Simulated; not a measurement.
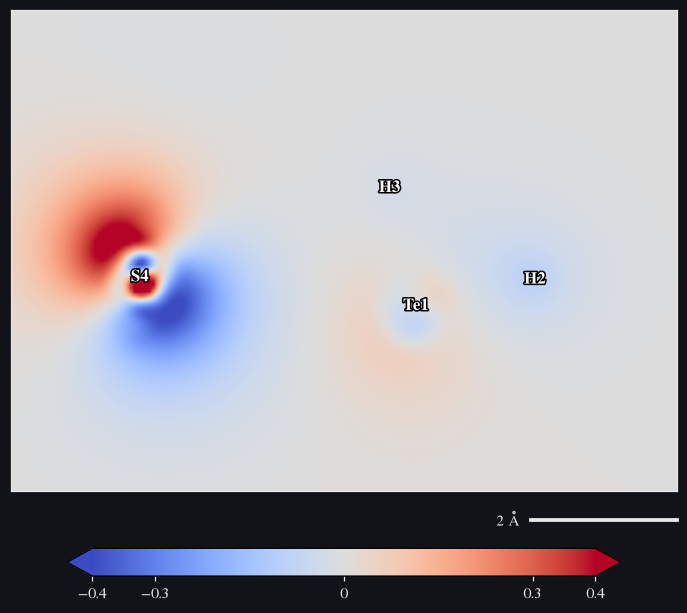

Figure. H2Te···CS2. The HOMO−1 on the plane of atoms H2, Te1 and H3 (values in Å⁻³ᐟ²; the overall sign is arbitrary).

Geometry: PBE0-D4/def2-TZVP; core potentials replace the inner electrons of Te.

The calculation used an electronic-structure code, RKS PBE0-D4/def2-TZVPPD.

Input file:

```
crystal:
  periodic: [false, false, false]
  atoms:
    - {symbol: Te, position_ang: [0.021886, -0.861357, -1.719813]}
    - {symbol: H, position_ang: [-0.403120, -0.315530, -3.226488]}
    - {symbol: H, position_ang: [0.318199, 0.691853, -1.230956]}
    - {symbol: S, position_ang: [1.128617, -0.911410, 1.915724]}
    - {symbol: C, position_ang: [0.020136, 0.162012, 2.062292]}
    - {symbol: S, position_ang: [-1.085718, 1.234330, 2.199142]}
basis:
  gaussian: {orbitals: "def2-TZVPPD.json"}
hamiltonian: {xc: pbe0, dispersion: d4}
output: {orbitals: {seedname: orbitals}}
```

Run with:

```sh
dft run in.yaml --threads 4 --pin off --events-out ev --progress --plain --max-ram 9574MiB
```

> What is the character of this orbital?

By Hirshfeld shares it lies mainly on S4 (about 45 %) and S6 (about 45 %); largely a combination of lone pairs on S4 and S6. Its energy is −7.94 eV.

Run time: the PBE0-D4/def2-TZVPPD run behind this (6 atoms in its input) took 2.3 s (wall time) on 4 threads of Intel Xeon Platinum 8375C. The host was shared, and the program was a development build.
